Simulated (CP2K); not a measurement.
# Near-edge X-ray absorption of acetic acid monohydrate by TDDFT, part 3 of 3

Aim: the absorption lines of gas-phase acetic acid monohydrate (O K and C K edges), atom by atom, and how they depend on functional, basis and the core-level correction.

CP2K 2026.2; core excitations of acetic acid monohydrate by linear-response TDDFT with core-valence separation.

So far. Step 7 (Another basis, O K edge): Against PBEh(45%) in aug-cc-pVDZ, the leading lines move by -0.63 eV (O3, to 529.80), -0.69 eV (O4, to 526.98) and -0.28 eV (O5, to 529.81); the strength of O3's goes from 0.0177 to 0.0187. The next line of O3 over the strength cut lies 2.48 eV higher, against 1.71. Step 8 (Another functional, C K edge): Against PBEh(45%) in aug-cc-pVDZ, the leading line moves by -11.41 eV, to 272.11 eV; the strength of C2's goes from 0.0796 to 0.0479.

## (9) Another basis, C K edge

Level of this step: core excitations by linear-response TDDFT with core-valence separation, all-electron GAPW, PBEh(45%) (CP2K).

Changed: basis from aug-cc-pVDZ to 6-31G*.

File run.inp:

```
&GLOBAL
  PROJECT mol
  RUN_TYPE ENERGY
  PRINT_LEVEL LOW
  PREFERRED_DIAG_LIBRARY SCALAPACK
&END GLOBAL
&FORCE_EVAL
  &DFT
    BASIS_SET_FILE_NAME EMSL_BASIS_SETS
    POTENTIAL_FILE_NAME POTENTIAL
    AUTO_BASIS RI_XAS MEDIUM
    CHARGE 0
    &MGRID
      CUTOFF 300
      REL_CUTOFF 50
      NGRIDS 5
    &END MGRID
    &QS
      METHOD GAPW
    &END QS
    &POISSON
      PERIODIC NONE
      PSOLVER WAVELET
    &END POISSON
    &SCF
      SCF_GUESS ATOMIC
      EPS_SCF 1.0E-07
      MAX_SCF 60
    &END SCF
    &XC
      &XC_FUNCTIONAL
        &HYB_GGA_XC_PBEH
          _BETA 0.45
        &END HYB_GGA_XC_PBEH
      &END XC_FUNCTIONAL
      &HF
        FRACTION 0.45
        &MEMORY
          MAX_MEMORY 4800
        &END MEMORY
      &END HF
    &END XC
    &XAS_TDP
      &DONOR_STATES
        DEFINE_EXCITED BY_INDEX
        ATOM_LIST 1 2
        STATE_TYPES 1s 1s
        N_SEARCH 5
        LOCALIZE
      &END DONOR_STATES
      TAMM_DANCOFF T
      N_EXCITED 24
      GRID C 150 200
      &KERNEL
        RI_REGION 3
        &XC_FUNCTIONAL
          &HYB_GGA_XC_PBEH
            _BETA 0.45
          &END HYB_GGA_XC_PBEH
        &END XC_FUNCTIONAL
        &EXACT_EXCHANGE
          FRACTION 0.45
        &END EXACT_EXCHANGE
      &END KERNEL
    &END XAS_TDP
    &LOCALIZE
    &END LOCALIZE
  &END DFT
  &SUBSYS
    &CELL
      ABC 14 14 14
      PERIODIC NONE
    &END CELL
    &TOPOLOGY
      &CENTER_COORDINATES
      &END CENTER_COORDINATES
    &END TOPOLOGY
    &COORD
      C    -1.845880   -0.632398    0.407187
      C    -0.480550   -0.138246    0.007698
      O     0.376863   -0.087429    1.048822
      O    -0.167164    0.185908   -1.136279
      O     2.444702    0.813344   -0.494790
      H    -2.271884    0.029808    1.172361
      H    -1.765027   -1.632174    0.853625
      H    -2.499954   -0.663721   -0.467957
      H     1.254369    0.240722    0.712076
      H     1.718367    0.741325   -1.155995
      H     3.236157    1.142861   -0.946749
    &END COORD
    &KIND C
      BASIS_SET 6-31G*
      POTENTIAL ALL
    &END KIND
    &KIND O
      BASIS_SET 6-31G*
      POTENTIAL ALL
    &END KIND
    &KIND H
      BASIS_SET 6-31G*
      POTENTIAL ALL
    &END KIND
  &END SUBSYS
&END FORCE_EVAL
```

The run is started by

```sh
OMP_NUM_THREADS=2 cp2k.psmp -i run.inp -o run.out
```

Numbers of over 12 decimals in the logs are rounded to 6 here.

The log of the run:

```text
 [... SCF ...]
 Total energy:                                              -305.181083
 [...]
  # Start of calculations for donor state of type 1s for atom   1 of kind C
    The following localized MO(s) have been associated with the donor state(s)
    based on the overlap with the components of a minimal STO basis:
                                             Spin   MO index     overlap(sum)
                                                1          5          0.99742
[...]
Mulliken population analysis retricted to the associated MO(s) yields:
                                                  Spin  MO index     charge
                                                     1         4      1.001
    Calculations done:
    First singlet XAS excitation energy (eV):                283.634102
  !===========================================================================!
  !     End of TDDFPT driven X-rays absorption spectroscopy calculations      !
  !===========================================================================!
 ENERGY| Total FORCE_EVAL ( QS ) energy [hartree]           -305.181083
```

The job ended after 52 s (2 threads of Arm Neoverse V1, shared host; peak memory 1.5 GiB; 78 s of CPU time).

Against PBEh(45%) in aug-cc-pVDZ, the leading line moves by +0.11 eV, to 283.63 eV. For C1 the rule picks another line of the list in the two runs, so no shift is given. The next line of C2 over the strength cut lies 6.75 eV higher, against 6.07.

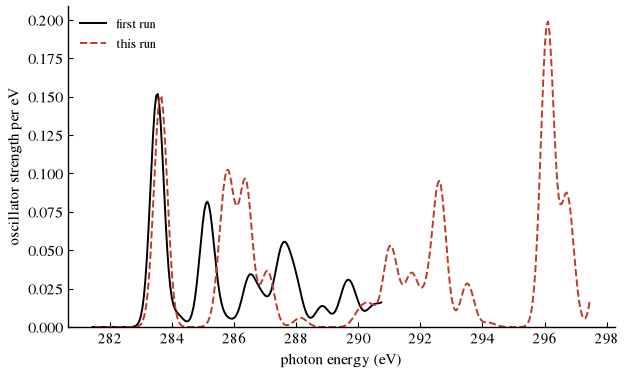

This run beside the first.

## (10) The O K edge level by level

```
           level  exact exchange (%)  O3 (eV)  O4 (eV)  O5 (eV)
       PBEh(45%)                  45   530.43   527.67   530.09
PBEh(45%) + GW2X                  45   535.69   532.53   535.98
```

Leading lines.

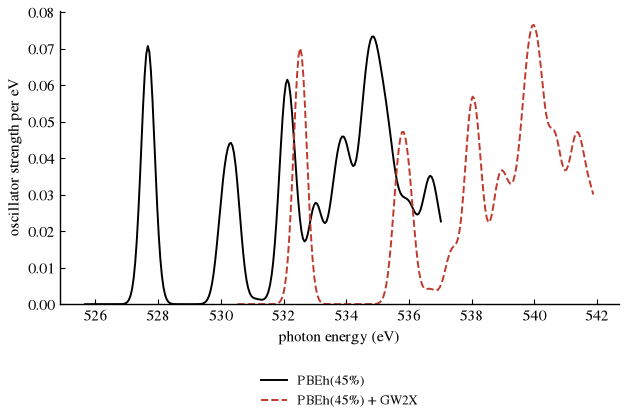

The spectrum at each level.

## (11) The C K edge level by level

```
           level  exact exchange (%)  C1 (eV)  C2 (eV)
             PBE                   0   270.28   272.11
       PBEh(45%)                  45  285.06*   283.52
PBEh(45%) + GW2X                  45  291.65*   290.38
```

Leading lines; a star marks one with a weaker line over the strength cut below it.

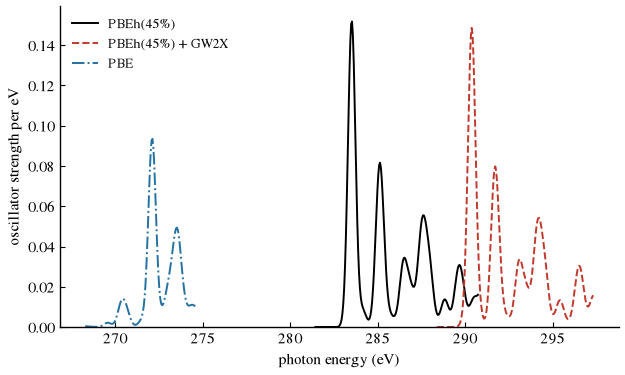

The spectrum at each level.

## (12) Results

```
O 1s ionisation energy, PBEh(45%) + GW2X  : O3 539.41, O4 537.81 and O5 539.23 eV
C 1s ionisation energy, PBEh(45%) + GW2X  : C1 292.89 and C2 296.84 eV
O K edge, leading lines, PBEh(45%) + GW2X : O3 535.69 eV, O4 532.53 eV and O5 535.98 eV
C K edge, leading lines, PBEh(45%) + GW2X : C1 291.65 eV and C2 290.38 eV
```

**Reading.** At PBEh(45%) + GW2X the leading lines run from O4 (bonded to C, takes 1 H bond) to O5 (bonded to 2 H, gives 1 H bond, takes 1) over 3.45 eV. At PBEh(45%) + GW2X the leading lines run from C2 (bonded to C and 2 O) to C1 (bonded to C and 3 H) over 1.27 eV. Lines are vertical, at one geometry, with no vibrational structure. GW2X ionisation energies and lines can be off by 1 to 2 eV either way, and a good line position may hide errors that cancel. These values hold no scalar relativity, about 0.4 eV for O 1s. Rydberg lines, and the discretised continuum above threshold, depend on the basis and the box. This is one low-energy arrangement of the cluster, relaxed without a dispersion correction; others exist.

[Banner, clock and machine lines of the logs are left out without a mark of their own.]

[Logs are printed without paths, hosts, clocks, repeated set-up lines and the standing remarks that a program may print on its own settings, such as how far it seeks lower states.]

[Hosts, paths, dates, database ids (printed as entryN), source tags and the programs' standing remarks are cut or masked in the printed files.]
